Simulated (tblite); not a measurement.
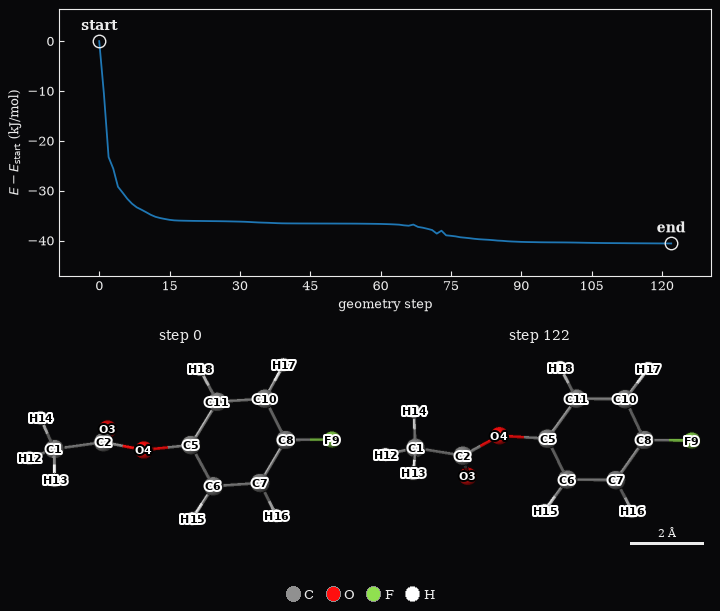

First and last geometry of a relaxation of C₈H₇FO₂, with the history of the run. A ball-and-stick model, seen at a tilt.

Method: tblite 0.8.0, GFN2-xTB geometry optimisation, gas phase. 

Question: Read the history and describe the run.

Answer: It converged. O3 moves most after the best rigid fit: 1.30 Å. Largest moves by element: O 1.30 Å, H 0.45 Å, C 0.38 Å, F 0.20 Å. Some distances before and after: C2–O3 1.255 → 1.199 Å, C1–H12 1.111 → 1.086 Å, C6–C7 1.359 → 1.384 Å, C11–H18 1.100 → 1.078 Å. Bond angles that change, for instance: C1–C2–O4 119.8° → 109.7°, O4–C5–C11 123.4° → 116.1°, O4–C5–C6 117.0° → 123.3°. Among other motions, torsion angles change about O4–C5 by about 55°, C1–C2 by about 40°. Over 122 geometry steps the energy falls by 40.6 kJ/mol.

The GFN2-xTB geometry optimisation behind this (18 atoms in its input) took 0.92 s on one thread of Arm Neoverse V1, with a peak memory of 0.18 GiB. The host was shared with other jobs.
